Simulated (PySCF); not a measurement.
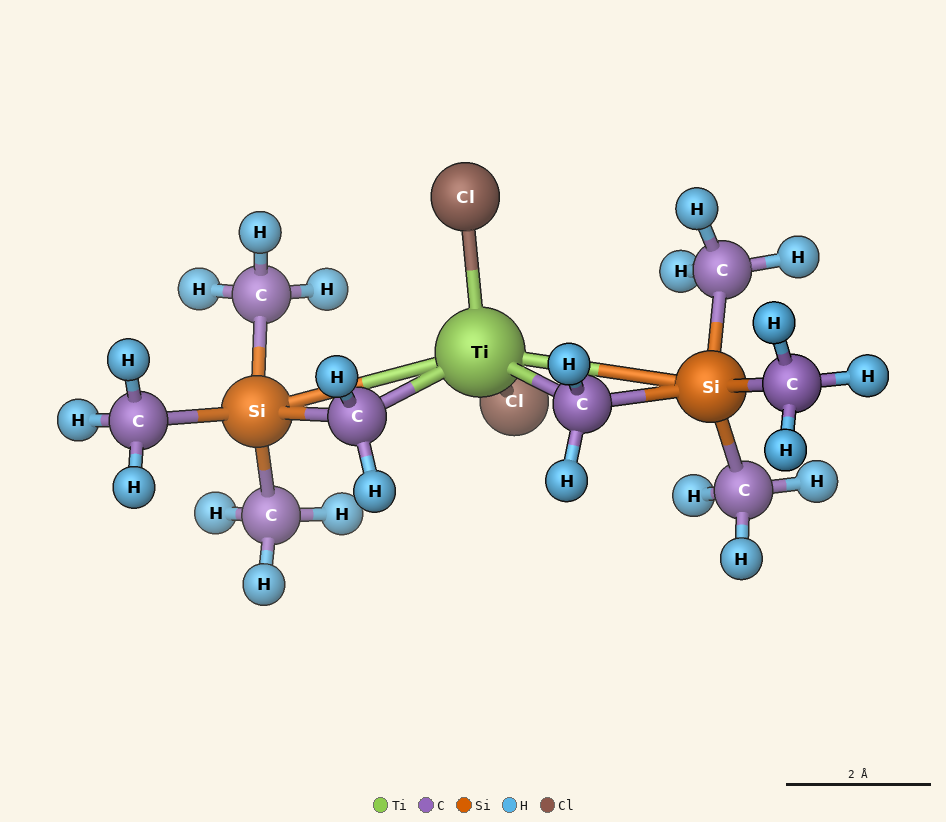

Depth is shown by fading: the farther an atom, the more it takes the colour of the background. Charge 0, singlet. The computed structure is the end point of a PBE0-D3(BJ)/def2-SVP optimisation. No frequency run is at hand to confirm it as a minimum. Masses are those of the most abundant isotopes; constants are for the rigid equilibrium geometry.

Q: What kind of rotor is it, and what are its rotational constants in MHz?

A: An asymmetric top (Cs): A = 708, B = 223, C = 206 MHz. Ray's parameter κ is −0.94, close to the prolate limit.

The PBE0-D3(BJ)/def2-SVP geometry optimisation behind this (35 atoms in its input) took 17 min of wall time on 2 threads of AMD EPYC 9R45, with a peak memory of 3.5 GiB. The host was shared, so the time is rough.
